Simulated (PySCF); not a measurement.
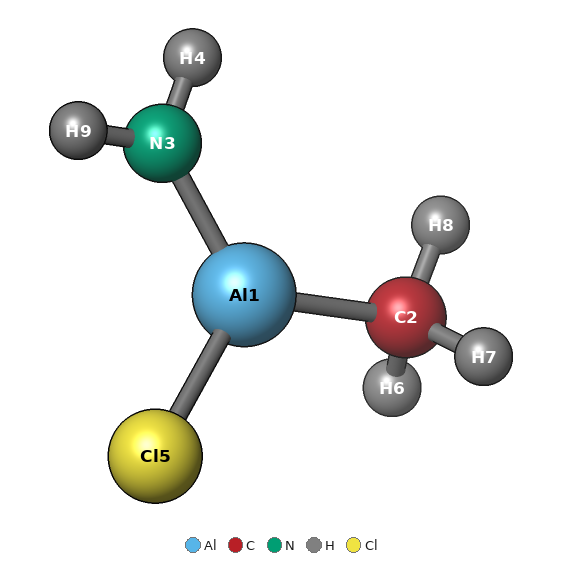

Numbered structure. Computed geometry: PBE0-D4/def2-TZVP optimisation. No frequency run is at hand to confirm it as a minimum.

Which atoms are bonded, and how long are the bonds?

```tsv
bond	length (Å)
Al1–C2	1.936
Al1–N3	1.760
Al1–Cl5	2.107
C2–H6	1.094
C2–H7	1.094
C2–H8	1.092
N3–H4	1.007
N3–H9	1.007
```

Cost: the PBE0-D4/def2-TZVP run behind this (9 atoms in its input) needed 3 min of wall time on 4 threads of Arm Neoverse V2. The host was shared with other jobs.
